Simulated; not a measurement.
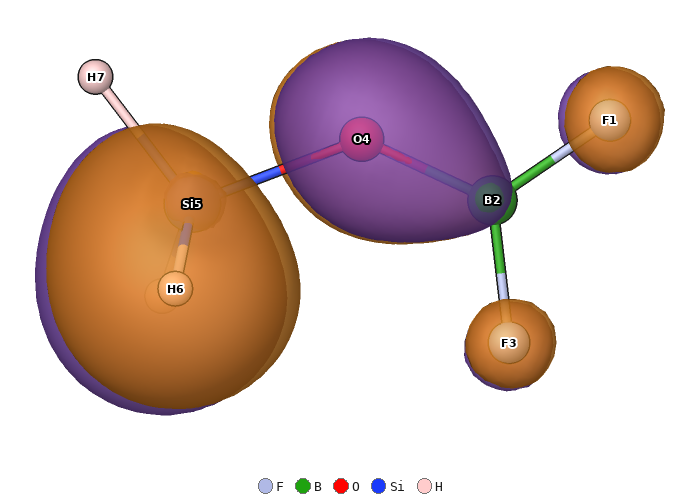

Figure 1: BF₂H₃OSi (SMILES FB(F)O[SiH3]). The HOMO at ±0.08 Å⁻³ᐟ² (orange and purple are the two phases), seen across its widest extent.

These are results of RKS B3LYP-D4/def2-SVP, not measurements.

The calculation's input:

```
crystal:
  periodic: [false, false, false]
  atoms:
    - { symbol: F, position_ang: [1.9656, -1.3575, 0.5547] }
    - { symbol: B, position_ang: [0.472, -1.216, 0.5747] }
    - { symbol: F, position_ang: [-0.3635, -2.3605, 0.2177] }
    - { symbol: O, position_ang: [-0.088, 0.0163, 1.0683] }
    - { symbol: Si, position_ang: [-0.4261, 0.9798, -0.3335] }
    - { symbol: H, position_ang: [-1.0718, 2.2581, 0.0975] }
    - { symbol: H, position_ang: [0.88, 1.31, -0.9622] }
    - { symbol: H, position_ang: [-1.2761, 0.3127, -1.273] }
basis:
  gaussian: { orbitals: def2-SVP }
hamiltonian:
  xc: b3lyp
  dispersion: d4
relax:
  f_tol: 0.015
  max_steps: 40
output:
  orbitals: {}
```

Launched as:

```sh
dft run input.yaml --threads 1 --pin off --max-ram 2048MiB --backend cpu --events-out ev --progress --plain --runs-dir out
```

The fields are those of the relaxed geometry.

Describe this orbital and give its energy.

Answer. It lies mainly on O4 (about 30 %), Si5 (about 25 %), H6 (about 20 %) and H8 (about 20 %). Its energy is −9.36 eV.

Time and hardware: the B3LYP-D4/def2-SVP relaxation behind this (8 atoms in its input) took 3 min (wall time) on one thread (processor not recorded). The program was a development build.
